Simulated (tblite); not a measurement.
# Geometry relaxation, with input and output: PH$_{2}$O$_{3}$ (charge −1)

The run: geometry relaxation of PH$_{2}$O$_{3}$, charge −1. Method and program: GFN2-xTB geometry optimisation, gas phase (tblite 0.8.0).

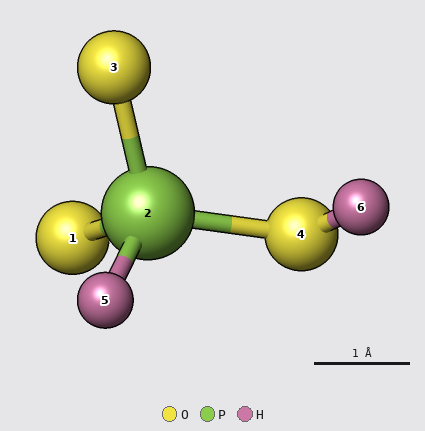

Figure 1. The starting structure (ball-and-stick view, seen at a tilt; atoms are numbered from 1 in the order of the input). Bond lengths as drawn: H–O 0.98 Å, H–P 1.41 Å and O–P 1.51 to 1.68 Å.

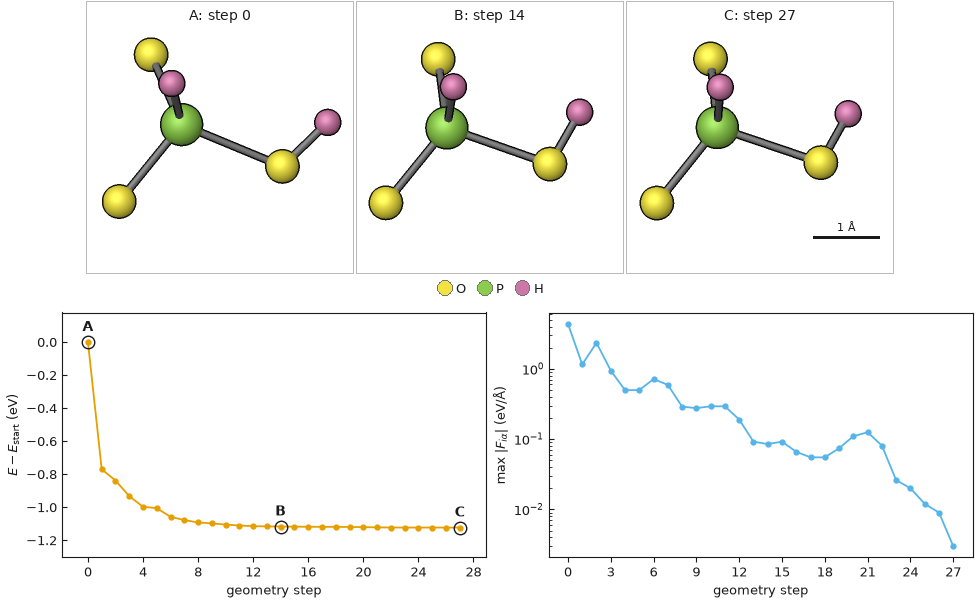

Figure 2. Frames of the relaxation (ball-and-stick view, seen at a tilt) above the curves, on which the letters mark them (steps are counted from 0).

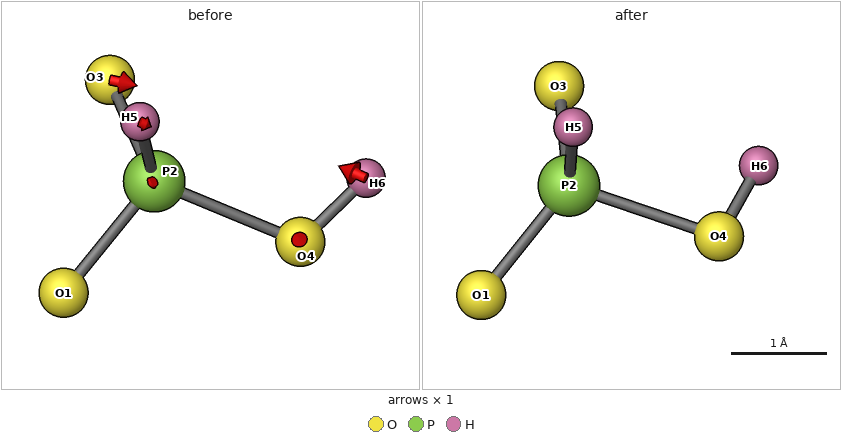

Figure 3. Before (left) and after (right) the relaxation, at one scale (ball-and-stick view, seen at a tilt). The red arrows give the displacements, at true length. The atom that moves furthest after the best rigid fit is H6 (0.35 Å). By element the largest moves are H 0.35 Å, O 0.31 Å, P 0.10 Å. Among the contacts that change: P2–O3 1.659 → 1.489 Å, O1–P2 1.512 → 1.478 Å, O4–H6 0.975 → 0.955 Å, P2–O4 1.681 → 1.668 Å. Among the angles that change: O4–P2–H5 112.7° → 96.8°, P2–O4–H6 114.2° → 99.6°, O1–P2–O3 108.0° → 121.5°. After 27 geometry steps the energy has fallen by 1.122 eV. The largest force component goes from 4.4 to 0.003 eV/Å. (Atoms are counted from 1 in the order of the input.)

The input and output of the run follow.

## Input file
```
{"job": {"kind": "relax", "xc": "GFN2-xTB", "basis": "xTB"}, "charge": -1, "multiplicity": 1}
O     -1.053100    -1.039700    -0.952000
P     -0.369400    -0.080900    -0.002900
O     -0.906500     1.450900    -0.347700
O      1.282400    -0.290300    -0.231200
H     -0.785300    -0.417200     1.298600
H      1.835000     0.379200     0.213700
```

The first line tells a small driver script what to run in tblite; the rest is the geometry in Å.

Command:
```bash
OMP_NUM_THREADS=1 python <driver script> task.json out
```

## Output
```
step      E/eV     max force
  0    -436.74667    6.962
  1    -437.51622    1.482
  2    -437.58418    2.350
  3    -437.67888    1.017
  4    -437.74321    0.546
  5    -437.75160    0.535
  6    -437.80425    0.738
  7    -437.82365    0.614
  8    -437.83834    0.298
  9    -437.84380    0.308
 10    -437.85097    0.298
 11    -437.85662    0.306
 12    -437.86047    0.220
 13    -437.86197    0.111
 14    -437.86278    0.094
 15    -437.86365    0.099
 16    -437.86427    0.070
 17    -437.86458    0.058
 18    -437.86487    0.064
 19    -437.86542    0.082
 20    -437.86646    0.123
 21    -437.86785    0.137
 22    -437.86871    0.088
 23    -437.86893    0.029
 24    -437.86898    0.020
 25    -437.86900    0.016
 26    -437.86901    0.012
 27    -437.86902    0.004
```

## Trajectory as extended XYZ (Å, eV, eV/Å), 28 frames, from step=0 to step=27
```
6
Properties=species:S:1:pos:R:3:forces:R:3 step=0 energy=-436.74667
O    -1.0531   -1.0397   -0.9520    1.2700   0.4070   1.5690
P    -0.3694   -0.0809   -0.0029   -4.1040   3.6590  -4.2710
O    -0.9065    1.4509   -0.3477    2.6790  -4.4030   1.8990
O     1.2824   -0.2903   -0.2312   -0.1430   0.6400   1.1390
H    -0.7853   -0.4172    1.2986    0.9900   0.0810   0.0020
H     1.8350    0.3792    0.2137   -0.6910  -0.3840  -0.3390
6
Properties=species:S:1:pos:R:3:forces:R:3 step=1 energy=-437.51622
O    -1.0350   -1.0339   -0.9296   -0.2250  -1.0120  -0.5360
P    -0.4280   -0.0286   -0.0639   -0.6120   0.7930  -0.2160
O    -0.8682    1.3880   -0.3206    1.1550  -0.6450   0.6680
O     1.2804   -0.2812   -0.2150   -1.1290   0.1740   0.4520
H    -0.7712   -0.4160    1.2986    0.9120   0.3840  -0.5040
H     1.8251    0.3738    0.2088   -0.1020   0.3060   0.1370
6
Properties=species:S:1:pos:R:3:forces:R:3 step=2 energy=-437.58418
O    -1.0372   -1.0506   -0.9367    0.0410  -0.1370  -0.0210
P    -0.4435   -0.0106   -0.0729   -0.0180  -2.3450  -0.1570
O    -0.8453    1.3716   -0.3069    0.3170   1.6140   0.1250
O     1.2610   -0.2774   -0.2059   -0.8010   0.3930   0.5010
H    -0.7545   -0.4094    1.2901    0.7690   0.3870  -0.4500
H     1.8225    0.3785    0.2107   -0.3070   0.0880   0.0010
6
Properties=species:S:1:pos:R:3:forces:R:3 step=3 energy=-437.67888
O    -1.0378   -1.0640   -0.9415   -0.2150  -0.3960  -0.3380
P    -0.4561   -0.0272   -0.0828    0.2940  -0.9470   0.2270
O    -0.8240    1.3794   -0.2949    0.2450   0.8910   0.0590
O     1.2369   -0.2694   -0.1925   -0.4070   0.2130   0.3880
H    -0.7323   -0.3997    1.2782    0.5710   0.2170  -0.2920
H     1.8164    0.3828    0.2120   -0.4880   0.0220  -0.0450
6
Properties=species:S:1:pos:R:3:forces:R:3 step=4 energy=-437.74321
O    -1.0456   -1.0960   -0.9589    0.0030   0.2620   0.0850
P    -0.4687   -0.0476   -0.0913    0.1130   0.1460  -0.1880
O    -0.7853    1.3946   -0.2747    0.0600  -0.1740  -0.0640
O     1.1970   -0.2552   -0.1654    0.1110  -0.3860   0.0190
H    -0.6893   -0.3828    1.2564    0.2110  -0.0670   0.0900
H     1.7951    0.3890    0.2123   -0.4970   0.2190   0.0570
6
Properties=species:S:1:pos:R:3:forces:R:3 step=5 energy=-437.75160
O    -1.0458   -1.0933   -0.9582   -0.0660   0.1390  -0.0250
P    -0.4673   -0.0474   -0.0940    0.1590   0.1400  -0.0100
O    -0.7834    1.3936   -0.2750    0.0610  -0.0840  -0.0830
O     1.1970   -0.2600   -0.1643    0.1440  -0.3270   0.0250
H    -0.6849   -0.3831    1.2568    0.2020  -0.0570   0.0550
H     1.7876    0.3922    0.2131   -0.4990   0.1880   0.0380
6
Properties=species:S:1:pos:R:3:forces:R:3 step=6 energy=-437.80425
O    -1.0541   -1.0749   -0.9610   -0.3560  -0.3490  -0.4260
P    -0.4496   -0.0476   -0.1100    0.1690  -0.0650   0.7150
O    -0.7595    1.3906   -0.2797    0.1870   0.2700  -0.1410
O     1.1992   -0.3081   -0.1491    0.4120   0.2980   0.0750
H    -0.6339   -0.3846    1.2577    0.0480  -0.0020  -0.0960
H     1.7010    0.4267    0.2206   -0.4600  -0.1520  -0.1280
6
Properties=species:S:1:pos:R:3:forces:R:3 step=7 energy=-437.82365
O    -1.0620   -1.0701   -0.9667   -0.2940  -0.2600  -0.3040
P    -0.4417   -0.0508   -0.1124    0.0710  -0.1450   0.5920
O    -0.7421    1.3918   -0.2820    0.2540   0.1800  -0.1130
O     1.2033   -0.3262   -0.1390    0.3150   0.3300  -0.0240
H    -0.6058   -0.3844    1.2560   -0.0670  -0.0140  -0.0650
H     1.6514    0.4417    0.2226   -0.2780  -0.0900  -0.0860
6
Properties=species:S:1:pos:R:3:forces:R:3 step=8 energy=-437.83834
O    -1.0724   -1.0676   -0.9740   -0.1180  -0.0290  -0.0110
P    -0.4359   -0.0570   -0.1090   -0.0300  -0.1290   0.1380
O    -0.7204    1.3933   -0.2850    0.2900  -0.0580  -0.0330
O     1.2102   -0.3369   -0.1310    0.0840   0.1310  -0.1550
H    -0.5823   -0.3846    1.2539   -0.1730  -0.0560   0.0420
H     1.6039    0.4547    0.2236   -0.0530   0.1400   0.0200
6
Properties=species:S:1:pos:R:3:forces:R:3 step=9 energy=-437.84380
O    -1.0790   -1.0657   -0.9769   -0.0500   0.0360   0.1100
P    -0.4333   -0.0618   -0.1065   -0.0220  -0.0880  -0.0840
O    -0.7050    1.3923   -0.2871    0.2760  -0.1360   0.0150
O     1.2149   -0.3415   -0.1300    0.0230   0.1580  -0.1290
H    -0.5735   -0.3859    1.2541   -0.2070  -0.0770   0.0870
H     1.5790    0.4646    0.2248   -0.0190   0.1080   0.0020
6
Properties=species:S:1:pos:R:3:forces:R:3 step=10 energy=-437.85097
O    -1.0887   -1.0643   -0.9784    0.0240   0.0690   0.2160
P    -0.4307   -0.0696   -0.1029    0.0520  -0.0040  -0.2930
O    -0.6809    1.3885   -0.2895    0.1910  -0.1550   0.0660
O     1.2223   -0.3397   -0.1326   -0.1230  -0.0170  -0.1250
H    -0.5710   -0.3895    1.2565   -0.2050  -0.0990   0.1010
H     1.5521    0.4766    0.2254    0.0610   0.2050   0.0350
6
Properties=species:S:1:pos:R:3:forces:R:3 step=11 energy=-437.85662
O    -1.0976   -1.0630   -0.9770    0.0550   0.0390   0.2250
P    -0.4261   -0.0765   -0.1024    0.0790   0.0360  -0.2930
O    -0.6572    1.3839   -0.2911    0.1000  -0.0850   0.0840
O     1.2275   -0.3385   -0.1377   -0.0890   0.0880   0.0000
H    -0.5735   -0.3947    1.2602   -0.1680  -0.0930   0.0400
H     1.5300    0.4908    0.2264    0.0230   0.0140  -0.0560
6
Properties=species:S:1:pos:R:3:forces:R:3 step=12 energy=-437.86047
O    -1.1014   -1.0652   -0.9715    0.0520  -0.0200   0.1390
P    -0.4239   -0.0799   -0.1031    0.0890   0.0660  -0.1290
O    -0.6444    1.3799   -0.2902   -0.0060   0.0500   0.0620
O     1.2294   -0.3274   -0.1452   -0.1090  -0.1900  -0.0170
H    -0.5896   -0.4002    1.2637   -0.0730  -0.0690  -0.0550
H     1.5330    0.4948    0.2248    0.0470   0.1630   0.0010
6
Properties=species:S:1:pos:R:3:forces:R:3 step=13 energy=-437.86197
O    -1.1011   -1.0660   -0.9683    0.0280  -0.0480   0.0670
P    -0.4215   -0.0792   -0.1052    0.0320   0.0390   0.0050
O    -0.6429    1.3803   -0.2891   -0.0030   0.0850   0.0380
O     1.2282   -0.3283   -0.1467    0.0060  -0.0210   0.0560
H    -0.5940   -0.4024    1.2635   -0.0440  -0.0450  -0.0920
H     1.5345    0.4975    0.2243   -0.0190  -0.0090  -0.0750
6
Properties=species:S:1:pos:R:3:forces:R:3 step=14 energy=-437.86278
O    -1.0994   -1.0676   -0.9655    0.0140  -0.0440   0.0190
P    -0.4209   -0.0774   -0.1062   -0.0060   0.0280   0.0710
O    -0.6448    1.3821   -0.2876    0.0090   0.0670   0.0180
O     1.2268   -0.3282   -0.1464    0.0470   0.0070   0.0570
H    -0.5977   -0.4037    1.2614   -0.0280  -0.0300  -0.0850
H     1.5391    0.4968    0.2226   -0.0360  -0.0280  -0.0810
6
Properties=species:S:1:pos:R:3:forces:R:3 step=15 energy=-437.86365
O    -1.0981   -1.0697   -0.9616    0.0080  -0.0160  -0.0210
P    -0.4198   -0.0758   -0.1065   -0.0340   0.0110   0.0920
O    -0.6435    1.3848   -0.2856    0.0180   0.0230   0.0020
O     1.2267   -0.3289   -0.1450    0.0580   0.0240   0.0540
H    -0.6018   -0.4063    1.2578   -0.0140  -0.0130  -0.0490
H     1.5396    0.4979    0.2193   -0.0350  -0.0300  -0.0790
6
Properties=species:S:1:pos:R:3:forces:R:3 step=16 energy=-437.86427
O    -1.0978   -1.0710   -0.9583    0.0080   0.0170  -0.0410
P    -0.4187   -0.0750   -0.1058   -0.0310  -0.0060   0.0630
O    -0.6389    1.3869   -0.2839    0.0160  -0.0170  -0.0030
O     1.2279   -0.3301   -0.1430    0.0290   0.0150   0.0460
H    -0.6046   -0.4094    1.2542   -0.0090  -0.0010   0.0020
H     1.5351    0.5006    0.2152   -0.0130  -0.0070  -0.0660
6
Properties=species:S:1:pos:R:3:forces:R:3 step=17 energy=-437.86458
O    -1.0980   -1.0710   -0.9573    0.0100   0.0300  -0.0400
P    -0.4181   -0.0752   -0.1047   -0.0120  -0.0150   0.0210
O    -0.6347    1.3875   -0.2833    0.0080  -0.0300   0.0000
O     1.2293   -0.3312   -0.1411   -0.0050  -0.0040   0.0390
H    -0.6055   -0.4113    1.2527   -0.0110   0.0020   0.0340
H     1.5302    0.5032    0.2122    0.0090   0.0170  -0.0550
6
Properties=species:S:1:pos:R:3:forces:R:3 step=18 energy=-437.86487
O    -1.0982   -1.0703   -0.9574    0.0110   0.0330  -0.0340
P    -0.4177   -0.0758   -0.1033    0.0080  -0.0200  -0.0170
O    -0.6310    1.3873   -0.2828    0.0000  -0.0290   0.0070
O     1.2303   -0.3323   -0.1388   -0.0320  -0.0230   0.0340
H    -0.6063   -0.4128    1.2522   -0.0140   0.0010   0.0550
H     1.5259    0.5059    0.2085    0.0280   0.0370  -0.0440
6
Properties=species:S:1:pos:R:3:forces:R:3 step=19 energy=-437.86542
O    -1.0977   -1.0687   -0.9584    0.0080   0.0270  -0.0250
P    -0.4171   -0.0769   -0.1009    0.0310  -0.0230  -0.0640
O    -0.6254    1.3868   -0.2817   -0.0100  -0.0200   0.0180
O     1.2314   -0.3344   -0.1336   -0.0580  -0.0430   0.0270
H    -0.6086   -0.4154    1.2523   -0.0200   0.0010   0.0740
H     1.5206    0.5106    0.2007    0.0490   0.0580  -0.0310
6
Properties=species:S:1:pos:R:3:forces:R:3 step=20 energy=-437.86646
O    -1.0956   -1.0655   -0.9611    0.0010   0.0110  -0.0140
P    -0.4164   -0.0788   -0.0965    0.0500  -0.0240  -0.1100
O    -0.6173    1.3858   -0.2787   -0.0220  -0.0030   0.0320
O     1.2322   -0.3384   -0.1225   -0.0670  -0.0440   0.0250
H    -0.6151   -0.4201    1.2536   -0.0240   0.0030   0.0860
H     1.5153    0.5190    0.1836    0.0620   0.0570  -0.0190
6
Properties=species:S:1:pos:R:3:forces:R:3 step=21 energy=-437.86785
O    -1.0905   -1.0612   -0.9661   -0.0110  -0.0110  -0.0020
P    -0.4161   -0.0810   -0.0903    0.0530  -0.0210  -0.1250
O    -0.6092    1.3845   -0.2731   -0.0280   0.0160   0.0420
O     1.2316   -0.3436   -0.1043   -0.0340   0.0080   0.0320
H    -0.6281   -0.4267    1.2568   -0.0230   0.0100   0.0710
H     1.5154    0.5300    0.1553    0.0430  -0.0010  -0.0190
6
Properties=species:S:1:pos:R:3:forces:R:3 step=22 energy=-437.86871
O    -1.0853   -1.0593   -0.9702   -0.0180  -0.0210   0.0020
P    -0.4171   -0.0815   -0.0870    0.0320  -0.0130  -0.0810
O    -0.6096    1.3840   -0.2683   -0.0200   0.0230   0.0360
O     1.2296   -0.3452   -0.0918    0.0020   0.0040   0.0200
H    -0.6392   -0.4298    1.2600   -0.0120   0.0140   0.0280
H     1.5247    0.5337    0.1358    0.0150  -0.0070  -0.0050
6
Properties=species:S:1:pos:R:3:forces:R:3 step=23 energy=-437.86893
O    -1.0839   -1.0600   -0.9711   -0.0160  -0.0150  -0.0030
P    -0.4177   -0.0811   -0.0878    0.0120  -0.0030  -0.0260
O    -0.6127    1.3846   -0.2667   -0.0090   0.0070   0.0210
O     1.2284   -0.3447   -0.0896    0.0110  -0.0260   0.0000
H    -0.6415   -0.4292    1.2607   -0.0070   0.0140   0.0030
H     1.5305    0.5323    0.1329    0.0090   0.0230   0.0050
6
Properties=species:S:1:pos:R:3:forces:R:3 step=24 energy=-437.86898
O    -1.0837   -1.0603   -0.9714   -0.0100  -0.0060  -0.0050
P    -0.4176   -0.0810   -0.0883    0.0000  -0.0030   0.0000
O    -0.6131    1.3849   -0.2657   -0.0030  -0.0060   0.0120
O     1.2284   -0.3453   -0.0885    0.0200   0.0010  -0.0010
H    -0.6423   -0.4290    1.2607   -0.0050   0.0150  -0.0070
H     1.5314    0.5327    0.1315   -0.0010  -0.0010   0.0010
6
Properties=species:S:1:pos:R:3:forces:R:3 step=25 energy=-437.86900
O    -1.0844   -1.0609   -0.9711   -0.0030   0.0010  -0.0030
P    -0.4175   -0.0810   -0.0891   -0.0040  -0.0060   0.0090
O    -0.6140    1.3849   -0.2658    0.0000  -0.0090   0.0070
O     1.2289   -0.3449   -0.0899    0.0090  -0.0060  -0.0040
H    -0.6416   -0.4281    1.2606   -0.0020   0.0120  -0.0110
H     1.5318    0.5320    0.1337    0.0010   0.0070   0.0020
6
Properties=species:S:1:pos:R:3:forces:R:3 step=26 energy=-437.86901
O    -1.0849   -1.0611   -0.9711    0.0010   0.0040   0.0000
P    -0.4174   -0.0812   -0.0893   -0.0020  -0.0040   0.0080
O    -0.6140    1.3847   -0.2656    0.0000  -0.0080   0.0040
O     1.2294   -0.3449   -0.0905    0.0030   0.0010  -0.0020
H    -0.6414   -0.4275    1.2604   -0.0020   0.0080  -0.0090
H     1.5315    0.5320    0.1347   -0.0010   0.0000  -0.0010
6
Properties=species:S:1:pos:R:3:forces:R:3 step=27 energy=-437.86902
O    -1.0851   -1.0610   -0.9712    0.0030   0.0020   0.0010
P    -0.4174   -0.0815   -0.0892    0.0020  -0.0020   0.0020
O    -0.6140    1.3844   -0.2653    0.0000  -0.0030   0.0020
O     1.2297   -0.3449   -0.0907   -0.0010   0.0030   0.0000
H    -0.6416   -0.4271    1.2602   -0.0010   0.0030  -0.0030
H     1.5315    0.5322    0.1347   -0.0020  -0.0030  -0.0020
```

## Summary

```json
{"quantity": "outcome", "value": "converged"}
{"quantity": "total energy", "value": "−437.8690 eV"}
{"quantity": "hardware", "value": "1 CPU thread, shared host"}
{"quantity": "peak memory", "value": "0.18 GiB"}
```

Cost: the GFN2-xTB geometry optimisation behind this (6 atoms in its input) took 0.1 s (wall time) on one thread of Intel Xeon Platinum 8259CL. The machine was shared with other jobs, which can slow a run.
